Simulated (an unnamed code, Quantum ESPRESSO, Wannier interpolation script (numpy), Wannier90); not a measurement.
# 2H MoTe2 monolayer: intrinsic spin Hall effect

Wanted: a Wannier model of 2H MoTe2 monolayer with spin–orbit coupling and its spin Hall conductivity.

Program: the unnamed code. Level of theory: PBE, plane waves, spinors with spin–orbit coupling; Wannier interpolation. Results are calculated unless marked as measured.

### 1. Set-up

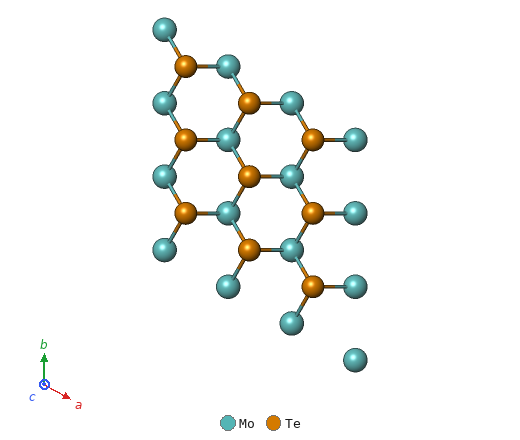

The cell as given, from above (molybdenum teal, tellurium orange). 3×3×1 cells are drawn. Bonds to atoms that aren't drawn are left out. Some periodic images of atoms are drawn too.

The cell holds 3 atoms: 1 Mo and 2 Te. Cell: a = 3.720 Å, b = 3.720 Å, c = 16.780 Å, α = 90.0°, β = 90.0°, γ = 120.0°. own sheet built from covalent radii, 13 A of vacuum; start for a relaxation. Vacuum lies along c.

 

### 2. Coarse relaxation

The built sheet is only a guess, so atoms and in-plane cell are relaxed first, cheaply: no spin–orbit coupling and a coarse mesh. The height of the cell is held.

File input.yaml:

```yaml
crystal:
  lattice:
    - [3.72008, 0.0, 0.0]
    - [-1.86004, 3.221684, 0.0]
    - [0.0, 0.0, 16.78]
  atoms:
    - { symbol: Mo, position: [0.0, 0.0, 0.5] }
    - { symbol: Te, position: [0.33333333, 0.66666667, 0.61269172] }
    - { symbol: Te, position: [0.33333333, 0.66666667, 0.38730828] }
kpoints:
  mp_grid: { grid: [5, 5, 1] }
scf:
  occupations: { method: fermi_dirac, width: 0.05 }
  max_iter: 100
hamiltonian:
  xc: pbe
relax:
  adjacent_minimum: "off"
  f_tol: 0.05
  max_steps: 40
  cell: { fix: [c, alpha, beta] }
```

Run with:

```
$ dft run input.yaml --threads 4 --pin off --max-ram 10240MiB --backend cpu --events-out ev --progress --plain --runs-dir out
```

Numbers of over 12 decimals in the logs are rounded to 6 here.

Log:

```text
Engine: dft, x86_64-unknown-linux-gnu
Pseudopotentials: kind: paw
Pseudopotential: Mo, paw, valence charge 14, recommended cutoff 420 eV (normal), Mo.paw
Pseudopotential: Te, paw, valence charge 16, recommended cutoff 420 eV (normal), Te.paw
Functional definition: PBE
  parameter kappa = 0.804
  parameter beta = 0.066725
  exchange = pbe_x(kappa = kappa, mu = beta*pi^2/3)
[...]
F+E_penalty+E_count = -18916.72429809 eV   max|allowed force component| = 3.615e-3 eV/Å   (the final SCF, on the basis selected at the relaxed cell)
  cell:  # Å, volume = 183.9133 Å³
    - [3.557503, 0.0, 0.0]
    - [-1.778752, 3.080888, 0.0]
    - [0.0, 0.0, 16.78]
  atoms:
    - { symbol: Mo, position: [3.700743442989876e-17, 3.2895496857430804e-17, 0.5] }
    - { symbol: Te, position: [0.333333, 0.666667, 0.607658] }
    - { symbol: Te, position: [0.333333, 0.666667, 0.392342] }
[key lines of the parts left out:]
SCF converged after 7 iterations
Free energy (F): -18916.724298 eV
Fermi energy:    2.676072 eV
P = ⅓ Tr σ = 0.0086 GPa (0.086 kbar)
```

Wall time 4.7 s (4 threads of Intel Xeon Platinum 8488C (Sapphire Rapids), shared host); peak memory 0.53 GiB.

Relaxation path:

```csv
step,energy less that of the first step (eV),largest force component (eV/Å),pressure (GPa),volume (Å³)
1,0.0000,1.5094,-4.00,201.11
2,-0.2289,1.1590,0.96,193.35
3,-0.3560,0.1784,-0.09,181.80
4,-0.3607,0.0261,-0.06,184.08
5,-0.3607,0.0033,0.01,183.91
6*,-0.3595,0.0036,0.01,183.91
```

Relaxation steps marked * repeat the geometry before them on a plane-wave basis chosen anew for their cell, so energy and pressure can jump there.

Forces are held to the 12 operations that the run works with; a distortion that breaks them can't arise in this run.

```csv
cell as run,before,after,change
a (Å),3.720,3.558,-4.4 %
b (Å),3.720,3.558,-4.4 %
```

The atoms that moved most (Å, along periodic axes as changes of fractional coordinates times the final cell, across vacuum about the mean position):

```csv
atom,dx,dy,dz,length
Te3,0.000,0.000,0.084,0.084
Te2,0.000,0.000,-0.084,0.084
```

Final coordinates:

```xyz
3
Lattice="3.5575 0.0000 0.0000 -1.7788 3.0809 0.0000 0.0000 0.0000 16.7800" Properties=species:S:1:pos:R:3
Mo    0.0000    0.0000    8.3900
Te    0.0000    2.0539   10.1965
Te    0.0000    2.0539    6.5835
```

### 3. Relaxation

A finer mesh and a tighter force limit carry the relaxation on; a new start also renews the basis for the changed cell.

File input.yaml:

```yaml
crystal:
  lattice:
    - [3.557503031, 0.0, 0.0]
    - [-1.7787515155, 3.0808879989, 0.0]
    - [0.0, 0.0, 16.78]
  atoms:
    - { symbol: Mo, position: [0.0, 0.0, 0.5] }
    - { symbol: Te, position: [0.3333333333, 0.6666666667, 0.6076575196] }
    - { symbol: Te, position: [0.3333333333, 0.6666666667, 0.3923424804] }
kpoints:
  mp_grid: { grid: [8, 8, 1] }
scf:
  occupations: { method: fermi_dirac, width: 0.05 }
  max_iter: 100
hamiltonian:
  xc: pbe
relax:
  adjacent_minimum: "off"
  f_tol: 0.01
  max_steps: 60
  cell: { fix: [c, alpha, beta] }
```

Log:

```text
[...]
Crystal: 3 atoms, lattice volume = 183.913 Å³
Basis set: ecut = 420 eV, 3543 PW (Γ), exchange–correlation on 48×48×240 points (8 copies of the dense FFT grid, shifted against one another)
Bands: 28, of which v1, the nominal top of the filled ones, is band 23 counted from 1 (22 counted from 0)
Symmetry: 12 space group operations
[...]
k-points: 10 of 64 (time reversal used)
[...]
P = ⅓ Tr σ = -0.0165 GPa (-0.165 kbar)
--- Relaxed structure (1 steps of the walk, 1 accepted, 1 SCFs on fresh bases) ---
[...]
cell:  # Å, volume = 183.9133 Å³
    - [3.557503, 0.0, 0.0]
    - [-1.778752, 3.080888, 0.0]
    - [0.0, 0.0, 16.78]
  atoms:
    - { symbol: Mo, position: [0.0, -2.8783559898885975e-17, 0.5] }
    - { symbol: Te, position: [0.333333, 0.666667, 0.6076575196] }
    - { symbol: Te, position: [0.333333, 0.666667, 0.392342] }
[key lines of the parts left out:]
SCF converged after 6 iterations
Free energy (F): -18916.729169 eV
Fermi energy:    2.678387 eV
```

It took 1.8 s on 4 threads; peak memory 0.53 GiB; 6 s of CPU time.

Little changed from the start: no atom moved by 0.005 Å and no cell edge by 0.1 %.

The relaxations use PAW potentials, the runs below norm-conserving ones.

### 4. SCF on spinors

A spin Hall current needs spin–orbit coupling here, so the states are spinors from the start. The run fixes the density and the energy scale for the windows of the Wannier step. A path through the zone is solved too, as a test for the model.

File input.yaml:

```yaml
crystal:
  lattice:
    - [3.557503031, 0.0, 0.0]
    - [-1.7787515155, 3.0808879989, 0.0]
    - [0.0, 0.0, 16.78]
  atoms:
    - { symbol: Mo, position: [0.0, 0.0, 0.5] }
    - { symbol: Te, position: [0.3333333333, 0.6666666667, 0.6076575196] }
    - { symbol: Te, position: [0.3333333333, 0.6666666667, 0.3923424804] }
kpoints:
  mp_grid: { grid: [7, 7, 1] }
  band_path:
    path:
      - [0.0, 0.0, 0.0]
      - [0.5, 0.0, 0.0]
      - [0.3333333333, 0.3333333333, 0.0]
      - [0.0, 0.0, 0.0]
    npoints: 15
scf:
  occupations: { method: fermi_dirac, width: 0.05 }
  n_extra_bands: 12
  max_iter: 120
hamiltonian:
  xc: pbe
  pseudopotentials: { kind: nc_fr }
magnetization:
  noncollinear: true
  spin_orbit: true
basis:
  ecutwfc: 870.0
output:
  write_bands: true
  eigenvalues: true
checkpoint:
  write: ck
```

Log:

```text
Warning: basis.ecutwfc = 870 eV is below the records' recommended 1088.45545 eV, and the density's cutoff is lower with it unless basis.ecutrho_ratio is high enough to keep the records' density cutoff: compare with a run at a higher cutoff
[...]
non-collinear run that drives no moment, with spin-orbit: no starting moment large enough to seed its density (crystal.atoms[].spin), no starting occupations that ask for one, no magnetisation constraint and no magnetic field, so the semilocal B_xc is pinned to zero
Crystal: 3 atoms, lattice volume = 183.913 Å³
Basis set: ecut = 870 eV, 10755 PW (Γ)
Bands: 58, of which v1, the nominal top of the filled ones, is band 46 counted from 1 (45 counted from 0)
Symmetry: 12 space group operations + 12 with time reversal
[...]
k-points: 8 of 49 (time reversal used)
Projection manifold: j_resolved (fully-relativistic pseudo-atomic orbitals)
[...]
SCF iter   1: F=—  HF=-7613.341758 eV  |F-HF|=—  |Δ(HF+E_count)|=         —  Δρ=3.27e-2  dr2=2.60e0  dr2_m=0.00e0 (ungated)  ethr=3.10e-3  |M|=0.00e0 ∫|m|=0.00e0 μB  |m|>n=0.0e0 m-floor=0.0e0 τ_xc=0.0e0  β_m=0.30  ⟨swp⟩=13.4  Hψ=2782  notcnv=0  defer=5
[...]
spin=Noncollinear: Resta preconditioning applied to the charge; magnetization (m_x, m_y, m_z) channels mix plain (no charge-response kernel on spin).
SCF iter   2: F=—  HF=-7612.878708 eV  |F-HF|=—  |Δ(HF+E_count)|=   4.63e-1  Δρ=1.46e-2  dr2=8.99e-1  dr2_m=0.00e0 (ungated)  ethr=3.10e-3  |M|=0.00e0 ∫|m|=0.00e0 μB  |m|>n=0.0e0 m-floor=0.0e0 τ_xc=0.0e0  β_m=0.35  ⟨swp⟩=3.0  Hψ=750  notcnv=0  defer=20
[...]
SCF iter   8: F=-7612.677975 eV  HF=-7612.677975 eV  |F-HF|=2.13e-8  |Δ(HF+E_count)|=   3.39e-7  Δρ=4.96e-6  dr2=7.39e-8  dr2_m=0.00e0 (ungated)  ethr=2.17e-10  |M|=0.00e0 ∫|m|=0.00e0 μB  |m|>n=0.0e0 m-floor=0.0e0 τ_xc=0.0e0  ⟨swp⟩=14.8  Hψ=2499  notcnv=0
SCF 1 converged in 8 iterations: F = -7612.677975 eV  dr2 = 7.39e-8
NSCF: frozen V_eff on 46 k-points
SCF converged after 8 iterations
Magnetization: |M| = 0.0000 μB,  M = (+0.0000, +0.0000, +0.0000) μB
Absolute magnetization: 0.0000 μB (∫|m|)
  site 0: m = (+0.0000, +0.0000, +0.0000) μB, |m| = 0.0000 μB  (R = 1.13 Å)
  site 1: m = (+0.0000, +0.0000, +0.0000) μB, |m| = 0.0000 μB  (R = 1.13 Å)
  site 2: m = (+0.0000, +0.0000, +0.0000) μB, |m| = 0.0000 μB  (R = 1.13 Å)
Free energy (F): -7612.677975 eV
[...]
Internal energy: -7612.677974 eV  (E = F + TS)
E sigma→0 (E₀):  -7612.677975 eV
Entropy (-TS):   -0.000001 eV (-0.000 meV/atom)
Fermi energy:    2.840553 eV
[...]
--- Band table (eV; the first three rows and the last of 8) ---
  k-point 0: bands = [... 42 lower, 1.5012, 1.5012, 1.8570, 1.8570, 4.9546, 4.9546, 5.2610, 5.2610, ... 8 higher]
  k-point 1: bands = [... 42 lower, 1.4935, 1.4935, 1.8047, 1.8047, 4.3649, 4.3649, 4.4724, 4.4724, ... 8 higher]
  k-point 2: bands = [... 42 lower, 1.3609, 1.3609, 1.4814, 1.4814, 3.7089, 3.7089, 4.1829, 4.1829, ... 8 higher]
  k-point 7: bands = [... 42 lower, 0.6531, 0.6737, 2.0220, 2.2176, 3.4929, 3.5083, 4.1999, 4.2713, ... 8 higher]
```

It took 45 s on 4 threads; peak memory 2.4 GiB.

Numbers from this step:

| Property | Result |
| --- | --- |
| Fermi energy | 2.841 eV |
| gap, the smaller of mesh and path | 0.938 eV |

The run, held to time reversal, converged; its Fermi energy lies at 2.84 eV on this program's zero.

The cutoff lies under the one recommended for these potentials, to save time; total energies need not be converged at it.

### 5. Topological invariants

The run restarts from the converged density, follows the filled states over planes of the zone, and reads parities where the symmetry of the state allows it.

input.yaml, the sections that differ from step 4:

```yaml
kpoints:
  mp_grid: { grid: [7, 7, 1] }
checkpoint:
  read: ck
output:
  topological_invariants: true
# crystal, scf, hamiltonian, magnetization, basis: as in step 4
```

Log:

```text
[...]
Crystal: 3 atoms, lattice volume = 183.913 Å³
Basis set: ecut = 870 eV, 10755 PW (Γ)
Bands: 58, of which v1, the nominal top of the filled ones, is band 46 counted from 1 (45 counted from 0)
Symmetry: 12 space group operations + 12 with time reversal
[...]
k-points: 8 of 49 (time reversal used)
[...]
--- Topological invariants of the lowest 46 bands, as many as the electrons (of this functional, at the state reached) ---
  two sampled axes: the sheet's index is ν = 0
  bands 46 and 47 are separated throughout the plane, as estimated from the states at the SCF's k-points
  smallest direct gap kept (no minimum is searched for): 0.9386 eV, known to 1.3e-3 eV, at k = (0.3319, 0.3319, 0.0000) in reciprocal vectors
  plane       ν
  k3 = 0      0
[key lines of the parts left out:]
Converged-ψ floor refinement (derivative, response, wavefunction or occupation consumer): ⟨swp⟩=9.0  Hψ=3785  notcnv=0
SCF converged after 3 iterations
Magnetization: |M| = 0.0000 μB,  M = (+0.0000, +0.0000, +0.0000) μB
Free energy (F): -7612.677975 eV
Fermi energy:    2.840691 eV
```

Wall time 39 s (4 threads); peak memory 2.1 GiB.

Planes of the zone:

```csv
normal,place,result
b3,centre,ν = 0
```

The Z₂ index is 0: no edge states are protected by time reversal.

### 6. Overlaps and projections

The dense sums are done on a tight-binding model made from this coarse mesh. The frozen window covers the Fermi energy, where the model has to be best; the outer window reaches high to give the trial orbitals states to project on.

Trial orbitals: Mo 5s, Mo 4d, Te 5s and Te 5p (28 spinor functions). The windows are counted from the Fermi energy of the run before: outer to 10.3 eV above it, frozen to 3.0 eV.

input.yaml: that of step 5 with these lines changed.

```diff
@@ -25,3 +25,12 @@
   read: ck
+  post_process_only: true
 output:
-  topological_invariants: true
+  wannier:
+    kmesh: [5, 5, 1]
+    projections:
+      - { species: Mo, l: s, shell: 5 }
+      - { species: Mo, l: d, shell: 4 }
+      - { species: Te, l: s, shell: 5 }
+      - { species: Te, l: p, shell: 5 }
+    seedname: w
+    disentanglement: { window: [-10.41, 13.1], frozen_window: [-10.41, 5.87] }
```

Log:

```text
[...]
Crystal: 3 atoms, lattice volume = 183.913 Å³
Basis set: ecut = 870 eV, 10755 PW (Γ)
Bands: 58, of which v1, the nominal top of the filled ones, is band 46 counted from 1 (45 counted from 0)
Symmetry: 12 space group operations + 12 with time reversal
[...]
k-points: 8 of 49 (time reversal used)
Projection manifold: j_resolved (fully-relativistic pseudo-atomic orbitals)
[...]
SCF 1: post-processed at a frozen density
[...]
WARN: eigensolver did not converge (k=0): 2 band(s) unlocked after 20 sweeps at ethr=1.04e-12 eV (storage-precision floor; scheduled 1.00e-12 eV) (lowest unlocked band 56, counted from 0; max residual 4.33e-5 eV among the unlocked bands, 4.33e-5 eV over every band; other slots of this pass that fall short are told together in one closing line; warning suppressed until the next SCF loop or pass starts)
WARN: eigensolver did not converge in 8 slots of this pass, the one above among them; of largest residual over every band (k=2): 3 band(s) unlocked (lowest unlocked band 55, counted from 0; max residual 9.29e-2 eV among the unlocked bands, 9.29e-2 eV over every band); of lowest unlocked band (k=1): band 54
the Wannier pass solved 8 of the 25 points of its mesh, and has the states at the others by symmetry: states obtained by the crystal's operations at points that were solved too leave a residual of 6.53e-13 eV (read by the count's bands and the next), within 1.11e-5 eV
[...]
post-processed at a frozen density (a non-self-consistent diagonalisation pass)
Frozen density: held to its close (this run's Kohn–Sham map moves it by 1.004 times the closing residual that it is held to, a close tighter than 2.5e-8 e/Å³ being held as that figure; up to 4 times is held)
Magnetization: |M| = 0.0000 μB,  M = (+0.0000, +0.0000, +0.0000) μB
Absolute magnetization: 0.0000 μB (∫|m|)
  site 0: m = (+0.0000, +0.0000, +0.0000) μB, |m| = 0.0000 μB  (R = 1.13 Å)
  site 1: m = (+0.0000, +0.0000, +0.0000) μB, |m| = 0.0000 μB  (R = 1.13 Å)
  site 2: m = (+0.0000, +0.0000, +0.0000) μB, |m| = 0.0000 μB  (R = 1.13 Å)
Free energy (F): -7612.677975 eV
[...]
Internal energy: -7612.677974 eV  (E = F + TS)
E sigma→0 (E₀):  -7612.677975 eV
Entropy (-TS):   -0.000001 eV (-0.000 meV/atom)
Fermi energy:    2.840553 eV
[...]
--- Band table (eV; the first three rows and the last of 8) ---
  k-point 0: bands = [... 42 lower, 1.5012, 1.5012, 1.8570, 1.8570, 4.9546, 4.9546, 5.2610, 5.2610, ... 8 higher]
  k-point 1: bands = [... 42 lower, 1.4935, 1.4935, 1.8047, 1.8047, 4.3649, 4.3649, 4.4724, 4.4724, ... 8 higher]
  k-point 2: bands = [... 42 lower, 1.3609, 1.3609, 1.4814, 1.4814, 3.7089, 3.7089, 4.1829, 4.1829, ... 8 higher]
  k-point 7: bands = [... 42 lower, 0.6531, 0.6737, 2.0220, 2.2176, 3.4929, 3.5083, 4.1999, 4.2713, ... 8 higher]
```

The job ended after 43 s (4 threads; peak memory 1.8 GiB; 2.8 min of CPU time).

The run warns that some states missed the solver's threshold; the test on the path below shows whether that reached the model.

The run wrote the overlaps, projections and energies for the next step.

### 7. Berry-phase sums

Now the model is summed over the zone. Several meshes show the convergence; the finer ones use the symmetry of the state to skip equivalent points.

A script picks the subspace from the projections, lowers the spread by a short descent, and takes spin and orbital operators from the orthonormalised projections. Pairs of states closer than 0.02 eV are damped in the spin and orbital sums (the key broadening serves the optics alone). Meshes are rounded to multiples of the Wannier mesh, and the results are averaged over the point group, which imposes its zeros and equalities. The tops of the windows are set anew from the energies on the Wannier mesh. The cell holds 16.8 Å along the normal, vacuum included. Logs give S/cm of that cell; tables and results give the sheet's conductance, and components with a current or field along the normal have no meaning.

File berry.in:

```
seed = w
model = projections
fermi_energy = 2.84121
temperature = 100
threads = 4
meshes = 55 55 1  115 115 1  170 170 1
reduce_mesh = true
outer_window = -10.41 12.52
frozen_window = -10.41 6.27
subspace_iterations = 15
spread_steps = 150
start = atomic
broadening = 0.05
plane = -0.5 -0.5 -0.0  1 0 0  0 1 0
plane_points = 61
bands_file = bands.tsv
path = 0 0 0  0.5 0 0  0.33333333 0.33333333 0  0 0 0
check_window = 1.97
```

Run with:

```
$ python berry.py berry.in
```

Log:

```text
Wannier interpolation of Berry-phase quantities

 bands 78, functions 28, k-points 25 (5 5 1), neighbours 8
 states in the outer window: 42 to 48; frozen: 26 to 26
 subspace: Omega_I = 44.6423 A^2 after 15 iterations; least singular value of the projections 1.37e-01; spread descent 150 steps; share on the trial orbitals 0.9622
 total spread 64.0794 A^2
   n      centre (A)                     spread (A^2)
   1    0.0000    0.2056    8.3900     5.4413
   2    0.0000    0.2066    8.3900     5.5057
   3    0.0000    0.1377    8.3900     3.8871
   4    0.0000    0.1378    8.3900     3.8366
   5    0.0000   -0.0119    8.3900     1.7394
   6    0.0000   -0.0119    8.3900     1.7402
[...]
sums are averaged over 24 operations of the point group (12 with time reversal)

 bands on the path within 1.97 eV of the Fermi level: miss against the run's own, r.m.s. 63.3 meV, largest 316 meV (785 levels)
 model ready after 4 s

 anomalous Hall conductivity at the Fermi level (S/cm)
   mesh            T = 0: yz          zx          xy    |  T: yz          zx          xy       seconds   points summed
   55   55    1          0.0         0.0         0.0  |         0.0         0.0         0.0       1.1      3025
  115  115    1          0.0         0.0         0.0  |         0.0         0.0         0.0       0.6      1400
  170  170    1          0.0         0.0         0.0  |         0.0         0.0         0.0       1.1      2850
 mesh 55 55 1: spin Hall z:xy x:yz y:zx       6.2       5.2       4.1; orbital     479.8     140.7     544.1; Nernst   0.000   0.000   0.000
 mesh 115 115 1: spin Hall z:xy x:yz y:zx      10.0       5.2       4.1; orbital     617.1     141.7     560.1; Nernst   0.000   0.000   0.000
 mesh 170 170 1: spin Hall z:xy x:yz y:zx      10.0       5.2       4.1; orbital     617.2     141.7     560.1; Nernst   0.000   0.000   0.000
 largest part removed by the averaging on the shifted mesh 55 55 1 (noise of model and mesh): ahc 0, shc 0, ohc 28

 at the Fermi level, T = 100 K: states below 18.000, density of states 0.000 /eV a cell
[...]
plasma energies xx yy zz (eV):    0.000    0.000    0.000
[...]
spin Hall conductivity ((hbar/e) S/cm); rows current, columns field
   x         0.0        0.0        0.0
             0.0        0.0        5.2
             0.0       -4.1        0.0
   y         0.0        0.0       -5.2
             0.0        0.0        0.0
             4.1        0.0        0.0
   z         0.0       10.0        0.0
           -10.0        0.0        0.0
             0.0        0.0        0.0
 orbital (atom-centred) Hall conductivity ((hbar/e) S/cm); rows current, columns field
   x         0.0        0.0        0.0
             0.0        0.0      141.7
             0.0     -560.1        0.0
   y         0.0        0.0     -141.7
             0.0        0.0        0.0
           560.1        0.0        0.0
   z         0.0      617.2        0.0
          -617.2        0.0        0.0
             0.0        0.0        0.0
[...]
curvature map on 61 x 61 points: largest |Omega| x y z (A^2)        0.0        0.0      122.9

 done after 8 s
```

The job ended after 8.3 s (4 threads; peak memory 0.15 GiB; 16 s of CPU time).

The model misses the run's bands near the Fermi energy by more than 50 meV r.m.s. or 400 meV, so its sums are not taken as properties.

This step gave:

```
least singular value of the projections            : 0.1365
miss along the path near the Fermi energy, r.m.s.  : 0.06327 eV
miss along the path near the Fermi energy, largest : 0.3160 eV
```

### 8. Results

* Hall conductivities: none obtained

What this shows: No Hall value is taken from this chain: the model missed its limits, as told above.

[Logs and program files are shortened in this print: banners, set-up blocks, solver, clock and traceback lines can be left out without a mark of their own.]

[Logs are printed without paths, hosts, clocks, repeated set-up lines and the standing remarks that a program may print on its own settings, such as how far it seeks lower states.]

[Hosts, paths, dates, database ids (printed as entryN), source tags and the programs' standing remarks are cut or masked in the printed files.]

[Where a cell is said to come from a database of computed structures, the database is the Materials Project.]

[Lattice constants of own cells that a recipe calls measured were typed without a cited source.]

[This study's Quantum ESPRESSO runs used version 7.5.]
